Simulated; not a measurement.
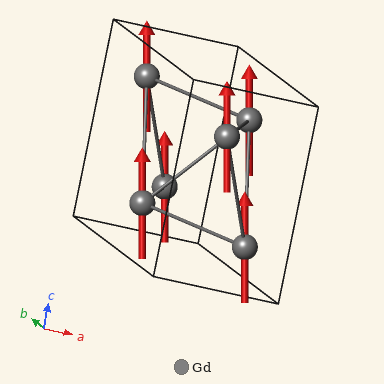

Crystal structure, ball-and-stick style, seen slightly off an axis. The cell (the run's own, in a reduced setting) is outlined; an atom on or near a face, edge or corner is repeated at each equivalent position. Arrows are the site magnetic moments above 0.25 μB; longer means larger, and red and blue are up and down (without spin-orbit coupling the axis itself is arbitrary).

This is the state reached for Gd. The numbers come from an electronic-structure code, DFT r2SCAN, scalar-relativistic, plane waves, PAW, using a basis cut at 600 eV, k-points about 0.14 Å⁻¹ apart, Gaussian smearing of 0.05 eV, collinear spins.

Characterise the magnetic order.

Answer. Ferromagnetic (within this cell). Site moments: 4 Gd +7.6 μB. The net spin moment of the whole cell is 31.7 μB, including what lies between the atoms and on sites without an arrow.

Starting structure: the standard structure of this element. Earlier steps of the study may have refined or changed the cell and positions. A calculation with the program used it as input.

The r2SCAN single point behind this (4 atoms in its input) needed 3.3 min of wall time on 8 threads (processor not recorded). The program was a development build.
